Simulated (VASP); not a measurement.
```yaml
crystal:
  lattice:
    - [-3.02652, 3.02652, 0.00000]
    - [3.02652, 0.00000, 3.02652]
    - [12.10608, 12.10608, -12.10608]
  atoms:
    - { symbol: V, position: [0.33333, 0.66667, 0.66667] }
    - { symbol: V, position: [0.66667, 0.33333, 0.33333] }
    - { symbol: V, position: [0.00000, 0.00000, 0.00000] }
    - { symbol: V, position: [0.66667, 0.33333, 0.83333] }
    - { symbol: V, position: [0.00000, 0.00000, 0.50000] }
    - { symbol: V, position: [0.33333, 0.66667, 0.16667] }
    - { symbol: Se, position: [0.66667, 0.33333, 0.70833] }
    - { symbol: Se, position: [0.00000, 0.00000, 0.37500] }
    - { symbol: Se, position: [0.33333, 0.66667, 0.04167] }
    - { symbol: Se, position: [0.00000, 0.00000, 0.87500] }
    - { symbol: Se, position: [0.33333, 0.66667, 0.54167] }
    - { symbol: Se, position: [0.66667, 0.33333, 0.20833] }
```

Space group F-43m; a generated structure, not necessarily the stable one; built by placing these elements on a known structure type; not relaxed (largest force 0.3 eV/Å); computed pressure about −7 GPa in this cell; spin-polarised.

These are results of VASP Kohn-Sham DFT of a periodic cell, LDA, DFT+U, VASP PAW LDA potentials, recommended (VASP), not measurements.

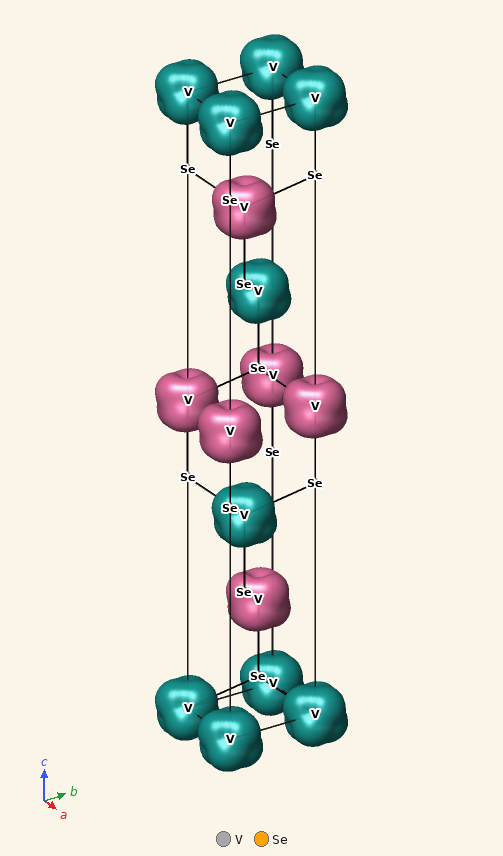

VSe. Isosurfaces of the magnetisation density (up minus down) at +0.1 (teal) and −0.1 e/Å³ (pink), seen slightly off an axis. Sticks mark near contacts.

The density is the valence pseudo-density of a PAW calculation; it isn't the true density close to the nuclei.

Where is the spin, and how is it ordered?

The spin density sits on V: +2.6 μB (×3) and −2.6 μB (×3) in one cell of 12 atoms, with smaller moments on Se (±0.09 μB): antiferromagnetic in this solution, which needn't be the ground state, with some nearest magnetic neighbours parallel and some opposed. The cell of the calculation (4 atoms) carries 0.1 μB net.

The LDA+U single point behind this (4 atoms in its input) took 2.9 min of wall time on one MPI rank of Intel Xeon Platinum 8375C (Ice Lake). Launch command: `mpirun -np 1 vasp_std > vasp.out`. The host was shared with other jobs, which can slow a run.
